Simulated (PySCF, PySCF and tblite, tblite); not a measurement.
# C4H5ClSeSi: telling isomers apart by computed NMR, part 4 of 4

PySCF and tblite. Atoms count from 0.

## Step 26: Single-point energy, isomer A, conformer 1: wB97X/cc-pVDZ in cyclohexane

What the job is given:

```
{"job": {"xc": "wB97X", "basis": "cc-pVDZ", "solvent": "cyclohexane", "kind": "sp"}, "charge": 0, "multiplicity": 1}
Si    -2.158763    -0.072382     0.198291
C     -0.320201    -0.363801     0.336177
Se     0.860912    -1.484128     1.242773
C      2.237302    -0.596362     0.377907
C      1.802580     0.385311    -0.454573
C      0.397737     0.492407    -0.458981
Cl    -0.532906     1.620999    -1.386654
H     -2.816218    -1.033841     1.077166
H     -2.533960     1.237911     0.682074
H     -2.650465    -0.344128    -1.134364
H      3.268093    -0.860002     0.543710
H      2.447086     1.017331    -1.049552
```

Log:

```text
coarse grid: 53144 points
cycle   1  E = -3306.5650438608  dE =  6.223e-01  |g| = 3.371e-01  |ddm| = 6.434e+00
cycle   2  E = -3306.5901488935  dE = -2.511e-02  |g| = 2.559e-01  |ddm| = 1.166e+00
cycle   3  E = -3306.6056200170  dE = -1.547e-02  |g| = 5.384e-02  |ddm| = 4.765e-01
cycle   4  E = -3306.6065750300  dE = -9.550e-04  |g| = 1.963e-02  |ddm| = 1.465e-01
cycle   5  E = -3306.6066939934  dE = -1.190e-04  |g| = 6.254e-03  |ddm| = 5.455e-02
cycle   6  E = -3306.6067074785  dE = -1.349e-05  |g| = 1.562e-03  |ddm| = 1.540e-02
cycle   7  E = -3306.6067093255  dE = -1.847e-06  |g| = 6.207e-04  |ddm| = 5.939e-03
final grid: 108440 points
cycle   8  E = -3306.6061284439  dE = -9.437e-07  |g| = 6.340e-04  |ddm| = 6.818e-03
cycle   9  E = -3306.6061285612  dE = -1.173e-07  |g| = 4.386e-04  |ddm| = 2.293e-03
cycle  10  E = -3306.6061286143  dE = -5.311e-08  |g| = 1.050e-04  |ddm| = 8.757e-04
cycle  11  E = -3306.6061286245  dE = -1.026e-08  |g| = 6.979e-05  |ddm| = 3.530e-04
cycle  12  E = -3306.6061286283  dE = -3.794e-09  |g| = 1.678e-05  |ddm| = 2.518e-04
cycle  13  E = -3306.6061286287  dE = -3.865e-10  |g| = 7.798e-06  |ddm| = 8.350e-05
converged SCF energy = -3306.6061286287
```

It took 16 s on 1 thread of Intel Xeon Platinum 8259CL at 2.50GHz, shared host; peak memory 0.75 GiB.

This run: HOMO -9.04 eV, LUMO 1.01 eV; dipole 2.12 D.

## Step 27: The ensemble, isomer A: properties at B3LYP/pcSseg-1 in cyclohexane

What the job is given:

```
{"job": {"study": "conf", "smiles": "[SiH3]c1[se]ccc1Cl", "search": {"seed": 2009, "n_embed": 45, "ff_keep": 10, "window": 2.5, "nmax": 2, "temps": [250, 298.15, 350], "t_ref": 298.15, "order": 0.002}, "level": {"nmr": {"xc": "B3LYP", "basis": "pcSseg-1", "solvent": "cyclohexane"}, "sp": {"xc": "wB97X", "basis": "cc-pVDZ", "solvent": "cyclohexane"}, "alter": {"geometry": "GFN1-xTB"}, "change": "B3LYP/pcSseg-1; solvent cyclohexane; energies wB97X/cc-pVDZ; GFN1-xTB geometries"}, "kind": "conf"}, "charge": 0, "multiplicity": 1}
Si    -2.158763    -0.072382     0.198291
C     -0.320201    -0.363801     0.336177
Se     0.860912    -1.484128     1.242773
C      2.237302    -0.596362     0.377907
C      1.802580     0.385311    -0.454573
C      0.397737     0.492407    -0.458981
Cl    -0.532906     1.620999    -1.386654
H     -2.816218    -1.033841     1.077166
H     -2.533960     1.237911     0.682074
H     -2.650465    -0.344128    -1.134364
H      3.268093    -0.860002     0.543710
H      2.447086     1.017331    -1.049552
```

Log:

```text
conformer  sym    E(xTB)   E(DFT)   G(298.15 K)  weight  dipole/D
    1     Cs      0.000    0.000    0.000   1.0000    2.118

mean shielding (ppm) by class
class atoms           250 K   298.15 K      350 K
  0 Si 0            433.623    433.623    433.623
  1 C  1             34.262     34.262     34.262
  2 Se 2           1042.638   1042.638   1042.638
  3 C  3             29.585     29.585     29.585
  4 C  4             48.594     48.594     48.594
  5 C  5             30.421     30.421     30.421
  6 Cl 6            679.635    679.635    679.635
  7 H  7,8,9          27.56      27.56      27.56
  8 H  10             23.71      23.71      23.71
  9 H  11            24.471     24.471     24.471
```

It took 49 s on 1 thread of Intel Xeon Platinum 8259CL at 2.50GHz, shared host. This counts the runs that the step sums up.

Against the first level, at 298 K (shieldings, ppm; largest changes first):

```tsv
atoms	KT3/pcSseg-1 in chloroform	B3LYP/pcSseg-1 in cyclohexane	change
Se2	1096	1043	-53
Cl6	726	680	-46
C1	60.5	34.3	-26.2
C5	52.5	30.4	-22.0
C3	50.5	29.6	-21.0
Si0	445.9	433.6	-12.3
C4	59.6	48.6	-11.0
H7, H8, H9	27.33	27.56	+0.23
H10	23.81	23.71	-0.10
H11	24.53	24.47	-0.06
```

Weights: from B3LYP/def2-SVP in chloroform energies 1: 100 %; from wB97X/cc-pVDZ in cyclohexane energies 1: 100 % (with a dispersion term where the level has one and the same thermal terms, so they don't follow from the SCF energies alone). Times: 49 s and 49 s.

## Step 28: Assigning the signals

What the job is given:

```
{"job": {"study": "set", "relation": "regioisomers", "members": [{"smiles": "[SiH3:1][c:2]1[se:3][cH:4][cH:5][c:6]1[Cl:7]"}, {"smiles": "[SiH3:1][c:2]1[cH:3][c:4]([Cl:5])[cH:6][se:7]1"}, {"smiles": "[SiH3:1][c:2]1[cH:3][se:4][c:5]([Cl:6])[cH:7]1"}, {"smiles": "[SiH3:1][c:2]1[cH:3][se:4][cH:5][c:6]1[Cl:7]"}, {"smiles": "[SiH3:1][c:2]1[cH:3][cH:4][se:5][c:6]1[Cl:7]"}], "charge": 0, "search": {"seed": 2009, "n_embed": 45, "ff_keep": 10, "window": 2.5, "nmax": 2, "temps": [250, 298.15, 350], "t_ref": 298.15, "order": 0.002}, "level": {"nmr": {"xc": "KT3", "basis": "pcSseg-1", "solvent": "chloroform"}, "sp": {"xc": "B3LYP", "basis": "def2-SVP", "solvent": "chloroform"}}, "dp4": {"C": [2.0, 10], "H": [0.12, 10]}, "second_levels": [{"nmr": {"xc": "OPBE", "basis": "pcSseg-1", "solvent": "dichloromethane"}, "wide": true, "sp": {"xc": "CAM-B3LYP", "basis": "cc-pVDZ", "solvent": "dichloromethane"}, "change": "OPBE/pcSseg-1; solvent dichloromethane; energies CAM-B3LYP/cc-pVDZ"}, {"nmr": {"xc": "B3LYP", "basis": "pcSseg-1", "solvent": "cyclohexane"}, "wide": true, "sp": {"xc": "wB97X", "basis": "cc-pVDZ", "solvent": "cyclohexane"}, "alter": {"geometry": "GFN1-xTB"}, "change": "B3LYP/pcSseg-1; solvent cyclohexane; energies wB97X/cc-pVDZ; GFN1-xTB geometries"}], "kind": "set"}, "charge": 0, "multiplicity": 1}
Si    -2.238924    -0.156726     0.278304
C     -0.356799    -0.220419     0.213949
Se     0.719456    -1.402567     1.184529
C      2.189951    -0.603321     0.388370
C      1.835696     0.391268    -0.463243
C      0.435403     0.586819    -0.545668
Cl    -0.258262     1.792441    -1.560149
H     -2.664347    -1.203042     1.208698
H     -2.636315     1.168465     0.754185
H     -2.752014    -0.405893    -1.068900
H      3.190128    -0.928853     0.610691
H      2.537225     0.981143    -1.026795
```

Log:

```text
isomer  G rel   conformers  SMILES
A     0.000      1   [SiH3]c1[se]ccc1Cl
B     1.462      1   [SiH3]c1cc(Cl)c[se]1
C     5.164      1   [SiH3]c1c[se]c(Cl)c1
D     2.091      1   [SiH3]c1c[se]cc1Cl
E     4.314      1   [SiH3]c1cc[se]c1Cl

signals of isomer E at the second level: probabilities [0.0, 0.0, 0.0, 0.03252, 0.96748]

signals of isomer A at the second level: probabilities [5e-05, 0.99994, 1e-05, 0.0, 0.0]
```

The 5 candidates (regioisomers), with energies and dipoles from their ensembles above, at 298 K; shieldings at KT3/pcSseg-1 in chloroform:

```tsv
isomer	SMILES	conformers	ΔE	ΔG	μ rms (D)
A	[SiH3]c1[se]ccc1Cl	1	0.00	0.00	1.69
B	[SiH3]c1cc(Cl)c[se]1	1	1.75	1.46	1.32
C	[SiH3]c1c[se]c(Cl)c1	1	5.39	5.16	1.25
D	[SiH3]c1c[se]cc1Cl	1	2.07	2.09	1.73
E	[SiH3]c1cc[se]c1Cl	1	4.28	4.31	1.55
```

Energies in kcal/mol.

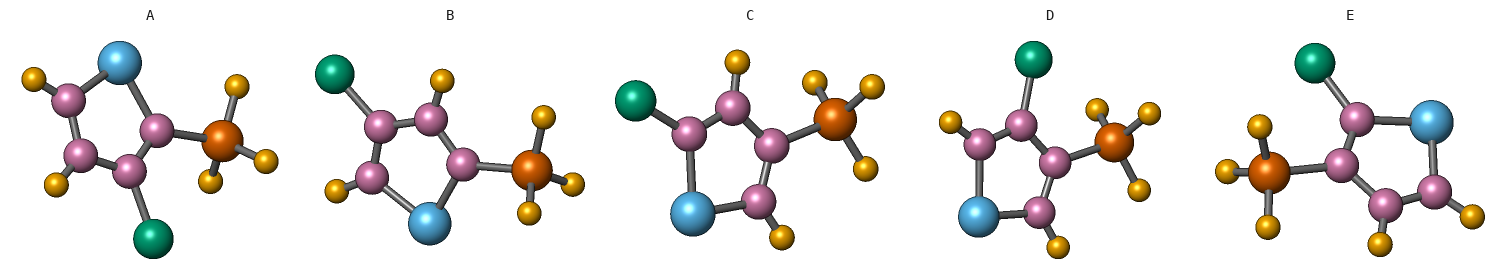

The leading conformer of each candidate.

The signals of isomer E, computed at a second level (OPBE/pcSseg-1 in dichloromethane), stand in for a spectrum. The test takes 4 C values, 2 H values (hydrogens on carbon alone). Each candidate's shieldings are matched to them as sorted lists by a straight-line fit, or by a shift alone where signals are few or close (slope 1; a small slope inflates the errors), and the errors are weighed by Student-t tails (C: width 2.0 ppm, H: width 0.12 ppm).

```tsv
candidate	C slope	C mean error	C largest	H slope	H mean error	H largest	P(C)	P(H)	P(all)
A	0.39	5.8	11.5	1.00	0.21	0.21	0.0	0.6	0.0
B	0.30	8.9	13.7	1.00	0.06	0.06	0.0	21.3	0.0
C	0.69	4.4	8.9	1.00	0.09	0.09	0.0	12.5	0.0
D	0.56	1.4	2.7	1.00	0.10	0.10	14.8	10.6	3.3
E	1.08	0.7	1.0	1.00	0.00	0.00	85.2	54.9	96.7
```

Errors in ppm, probabilities in per cent.

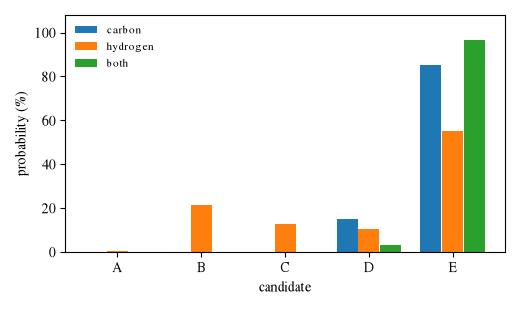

Probabilities for the signals of isomer E.

The signals of isomer A, computed at a second level (B3LYP/pcSseg-1 in cyclohexane on GFN1-xTB geometries), stand in for a spectrum. The test takes 4 C values, 2 H values (hydrogens on carbon alone). Each candidate's shieldings are matched to them as sorted lists by a straight-line fit, or by a shift alone where signals are few or close (slope 1; a small slope inflates the errors), and the errors are weighed by Student-t tails (C: width 2.0 ppm, H: width 0.12 ppm).

```tsv
candidate	C slope	C mean error	C largest	H slope	H mean error	H largest	P(C)	P(H)	P(all)
A	0.45	5.0	10.0	1.00	0.02	0.02	0.0	80.5	0.0
B	0.52	0.5	1.0	1.00	0.17	0.17	100.0	3.5	100.0
C	0.74	4.6	9.2	1.00	0.15	0.15	0.0	6.9	0.0
D	0.51	5.5	9.4	1.00	0.14	0.14	0.0	8.4	0.0
E	0.75	8.9	15.5	1.00	0.23	0.23	0.0	0.7	0.0
```

Errors in ppm, probabilities in per cent.

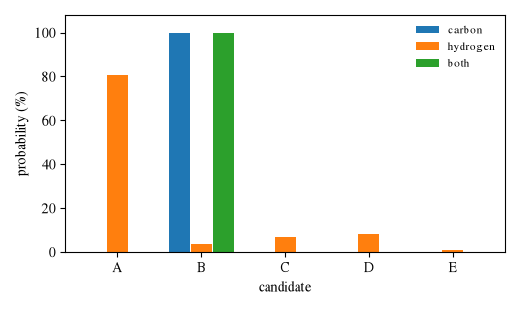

Probabilities for the signals of isomer A.

## Step 29: Results

This closing draws on all 4 parts.

```
                                                           quantity                                                 value
                                               conformers, isomer A  1; the first in weight is no. 1 (Cs), 100 % at 298 K
                                  root-mean-square dipole, isomer A                                                1.69 D
    averaged $^{13}$C shifts, isomer A (KT3/pcSseg-1 in chloroform)                        134.8, 132.8, 125.7, 124.8 ppm
     averaged $^{1}$H shifts, isomer A (KT3/pcSseg-1 in chloroform)                                  7.93, 7.21, 4.42 ppm
   averaged $^{29}$Si shifts, isomer A (KT3/pcSseg-1 in chloroform)                                             -84.4 ppm
                                               conformers, isomer B  1; the first in weight is no. 1 (Cs), 100 % at 298 K
                                  root-mean-square dipole, isomer B                                                1.32 D
    averaged $^{13}$C shifts, isomer B (KT3/pcSseg-1 in chloroform)                        133.6, 133.6, 130.7, 123.9 ppm
     averaged $^{1}$H shifts, isomer B (KT3/pcSseg-1 in chloroform)                                  7.62, 7.21, 4.56 ppm
   averaged $^{29}$Si shifts, isomer B (KT3/pcSseg-1 in chloroform)                                             -75.3 ppm
                                               conformers, isomer C  1; the first in weight is no. 1 (Cs), 100 % at 298 K
                                  root-mean-square dipole, isomer C                                                1.25 D
    averaged $^{13}$C shifts, isomer C (KT3/pcSseg-1 in chloroform)                        142.7, 137.3, 127.4, 125.4 ppm
     averaged $^{1}$H shifts, isomer C (KT3/pcSseg-1 in chloroform)                                  7.53, 7.06, 4.37 ppm
   averaged $^{29}$Si shifts, isomer C (KT3/pcSseg-1 in chloroform)                                             -77.5 ppm
                                               conformers, isomer D  1; the first in weight is no. 1 (Cs), 100 % at 298 K
                                  root-mean-square dipole, isomer D                                                1.73 D
    averaged $^{13}$C shifts, isomer D (KT3/pcSseg-1 in chloroform)                        136.6, 128.5, 126.7, 122.9 ppm
     averaged $^{1}$H shifts, isomer D (KT3/pcSseg-1 in chloroform)                                  7.87, 7.38, 4.34 ppm
   averaged $^{29}$Si shifts, isomer D (KT3/pcSseg-1 in chloroform)                                             -81.2 ppm
                                               conformers, isomer E  1; the first in weight is no. 1 (Cs), 100 % at 298 K
                                  root-mean-square dipole, isomer E                                                1.55 D
    averaged $^{13}$C shifts, isomer E (KT3/pcSseg-1 in chloroform)                        149.0, 129.0, 128.1, 124.8 ppm
     averaged $^{1}$H shifts, isomer E (KT3/pcSseg-1 in chloroform)                                  7.42, 7.13, 4.32 ppm
   averaged $^{29}$Si shifts, isomer E (KT3/pcSseg-1 in chloroform)                                             -83.9 ppm
                                              lowest in free energy                                              isomer A
                    signals of E (OPBE/pcSseg-1 in dichloromethane)                                      best fit E, 97 %
signals of A (B3LYP/pcSseg-1 in cyclohexane on GFN1-xTB geometries)                                     best fit B, 100 %
```

In words: The search found one conformer for isomer A in the window, so the averages are its own values. Spin-orbit coupling is left out, which matters at and beside the heavy atoms. The search found one conformer for isomer B in the window, so the averages are its own values. The search found one conformer for isomer C in the window, so the averages are its own values. The search found one conformer for isomer D in the window, so the averages are its own values. The search found one conformer for isomer E in the window, so the averages are its own values. Going from KT3/pcSseg-1 in chloroform to OPBE/pcSseg-1 in dichloromethane moves Se4 of isomer E most, by 24 ppm of raw shielding. Between KT3/pcSseg-1 in chloroform and B3LYP/pcSseg-1 in cyclohexane, Se2 of isomer A changes most, by 53 ppm of raw shielding (the geometries differ too). The test names the right isomer, E, with 97 %. The test prefers B (100 %) although the signals are those of A. Carbon and hydrogen point to different candidates. The stand-in spectrum is computed, so it shares conformers and some errors with the candidates; a measured one would test harder.
